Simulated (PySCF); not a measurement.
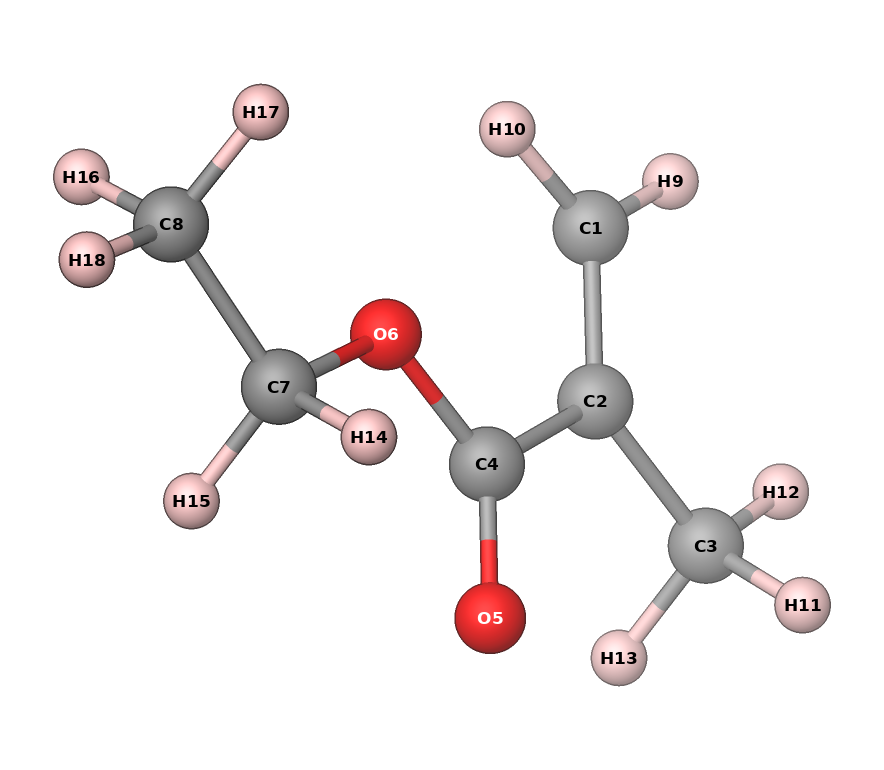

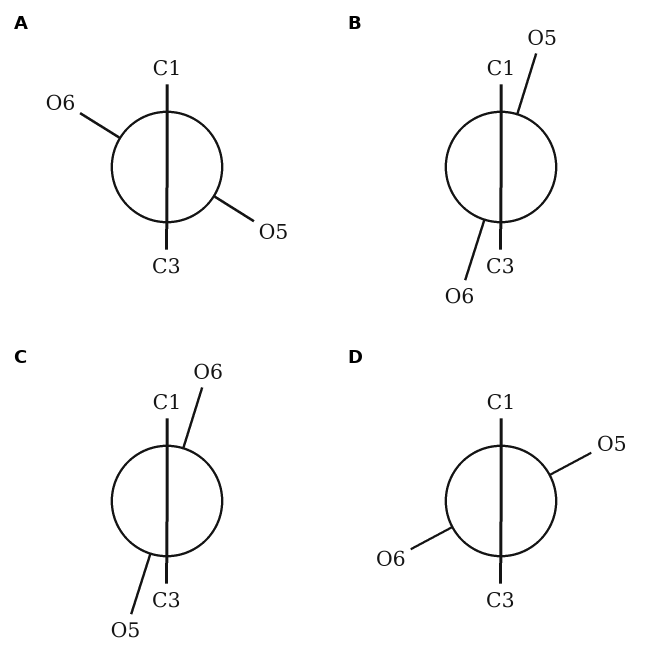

Atoms fade into the background with distance from the viewer. Bonds that would overlap in a projection are set slightly apart. The geometry was computed by an optimisation with PBE0-D3(BJ)/def2-SVP. No frequency run is at hand to confirm it as a minimum.

> Which Newman projection shows the view along C2–C4, with C2 in front?

C. The torsion angle C3–C2–C4–O6 is −179°, antiperiplanar (anti).

The PBE0-D3(BJ)/def2-SVP geometry optimisation behind this (18 atoms in its input) took 69 s of wall time on one thread (processor not recorded).
